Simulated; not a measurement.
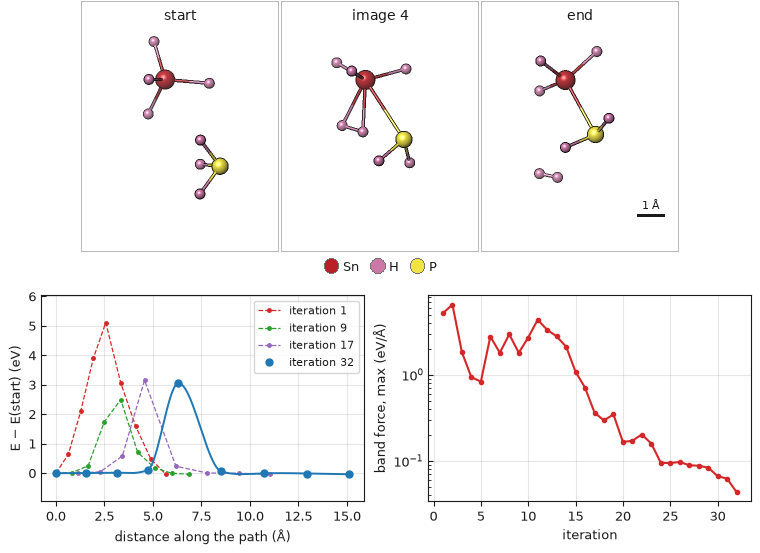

A search for the minimum-energy path of SnPH₇, made up at the start of SnH4 and PH3 by the nudged elastic band. Images are numbered from 0 (start) to 8 (end). The plot follows the band through its iterations. The picture is a ball-and-stick view, seen from a free direction.

All numbers below come from RKS BHLYP-D4/def2-SVP. Run with 7 movable images; climbing image; force threshold 0.05 eV/Å; iteration limit 60; starting path through a guess of the saddle point.

How did the profile develop, and is the result final?

Answer. The result is final at these settings. The band converged in 32 iterations. The largest component of the band force went from 5.2 to 0.044 eV/Å. The climbing image converged on the top of the path. Its vibrational analysis gives one imaginary mode (1787i cm⁻¹), as a transition state must have. The first iteration put the highest image at 5.11 eV. The highest point, image 4, lies 3.06 eV above the start and 3.09 eV above the end; the end is at −0.03 eV relative to the start.

Limits of the set-up: the start holds two separate molecules, 3.1 Å apart at their closest, whose relative position is a soft coordinate.

Cost: 6.2 min on 1 thread of Intel(R) Xeon(R) 6975P-C (Granite Rapids), on a shared host, peak memory 0.21 GiB.
